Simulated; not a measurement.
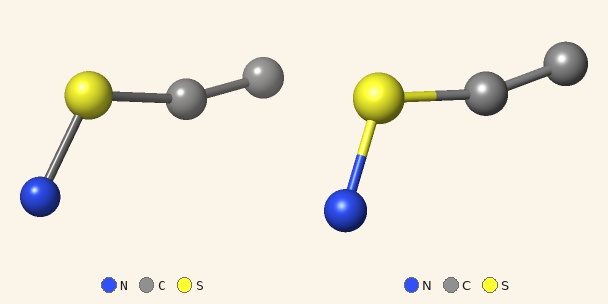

Two views of one molecule.

State: neutral, doublet. The computed structure is the end point of a PBE0-D4/def2-TZVP optimisation. No frequency run is at hand to confirm it as a minimum.

Q: What is the molecular formula?

A: C2NS, 4 atoms: 2 carbon, 1 nitrogen and 1 sulfur.

Q: How many sets of symmetry-equivalent atoms are there?

A: 4: 1 N, 1 C, 1 C, 1 S.

Q: How many bonds of each kind are drawn?

A: 1 C–S, 1 C–C, 1 N–S. Sticks follow a distance rule.

Q: What is the point group of this geometry?

A: Cs.

Cost: the PBE0-D4/def2-TZVP run behind this (4 atoms in its input) took 29 s (wall time) on 2 threads of Arm Neoverse V2. The host was shared, and the program was a development build.
